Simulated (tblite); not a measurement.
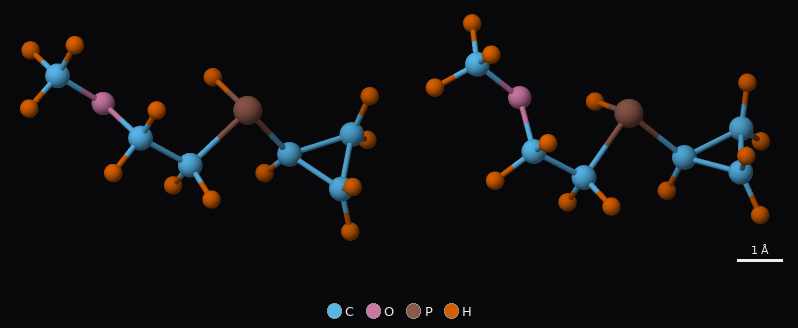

Two geometries of C$_{6}$H$_{13}$OP, drawn at one scale. One is the start of a relaxation, the other its converged end. The picture is a ball-and-stick view, seen at a tilt.

All numbers below come from GFN2-xTB geometry optimisation, gas phase (tblite). 

**Which of the two is the end point?**

The right one is the relaxed one. After 141 geometry steps the energy has fallen by 3.07 kcal/mol. The atom that moves furthest after the best rigid fit is an H atom (1.17 Å). By element the largest moves are H 1.17 Å, C 0.55 Å, P 0.48 Å, O 0.44 Å. Some distances before and after: O–P 3.303 → 2.620 Å, C–O 1.451 → 1.409 Å, H–P 1.416 → 1.397 Å, C–P 1.855 → 1.870 Å. Among the angles between lasting bonds that change: C–C–P 112.2° → 106.0°, C–P–H 99.1° → 94.7°, O–C–C 109.0° → 105.5°. Groups turn about C–C by about 35°. Cost: 1 s on 1 thread of Intel(R) Xeon(R) Platinum 8488C, with other jobs on the host.
